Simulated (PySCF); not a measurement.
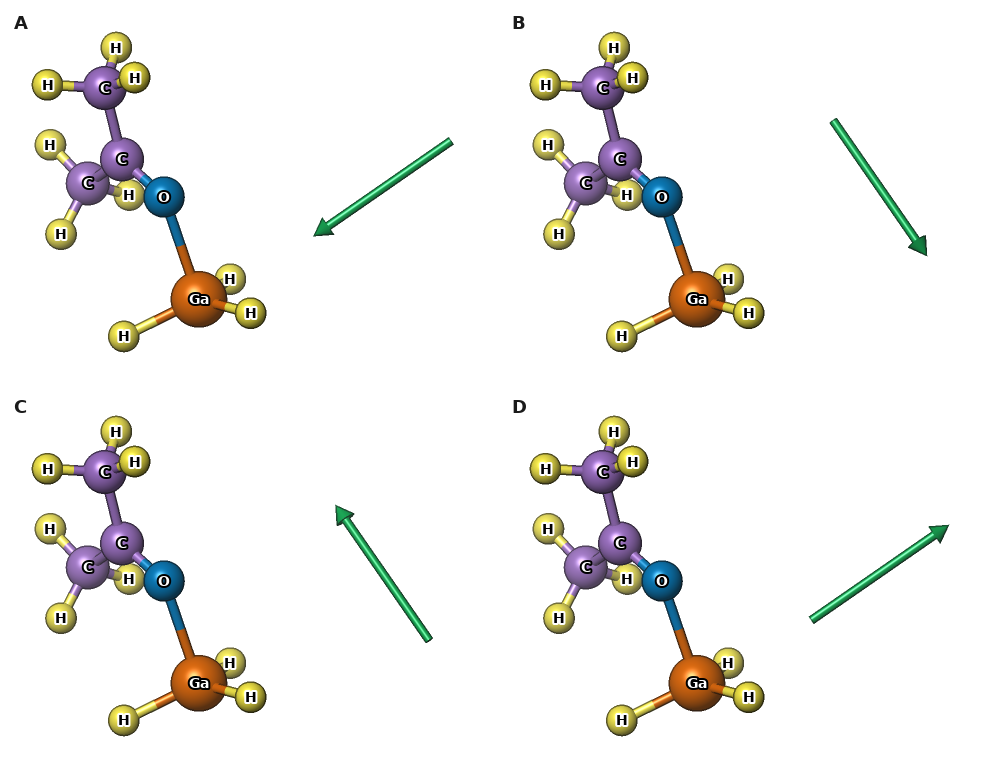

The same molecule four times, each with an arrow. The computed structure is the end point of a PBE0-D3(BJ)/def2-SVP optimisation. No frequency run is at hand to confirm it as a minimum. Level of theory: PBE0/def2-SVPD, gas phase (PySCF 2.14.0).

Question: Which arrow points along the dipole moment, from the negative to the positive end?

Answer: C. The dipole moment is 5.98 D.

Run time: the TDDFT PBE0/def2-SVPD run behind this (14 atoms in its input) needed 2.1 min of wall time on one thread of Intel Xeon at 2.5 GHz, with a peak memory of 0.88 GiB. The host was shared with other jobs, which can slow a run.
